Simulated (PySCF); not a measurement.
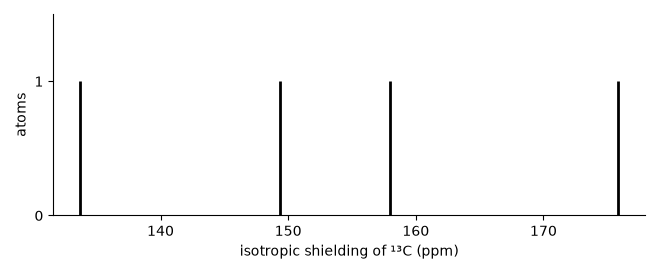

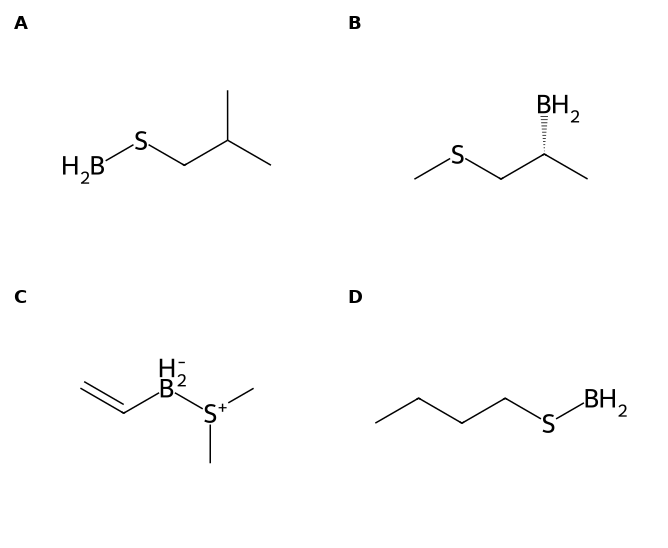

The sticks are computed shieldings of one of the molecules, for one fixed geometry (GFN2-xTB) with near-equal lines merged to their mean. Low shielding means a high chemical shift. Method: GIAO PBE0/pcSseg-1 NMR shielding, non-relativistic, gas phase (PySCF 2.14.0).

Match the spectrum to a structure.

B, `B[C@H](C)CSC`. Its 4 C atoms give lines at 133.7, 149.3, 158.0, 175.8 ppm.

The geometry is semi-empirical. Around B such bond lengths and angles can be off by a tenth of an ångström or more and by several degrees, and values that hang on the shape move with them.

Run times: 4 timed runs behind this (PBE0/pcSseg-1 NMR shielding; inputs of 17 atoms) took 42 to 66 s of wall time each, on one thread of AMD EPYC. The hosts were shared, so the times are rough.
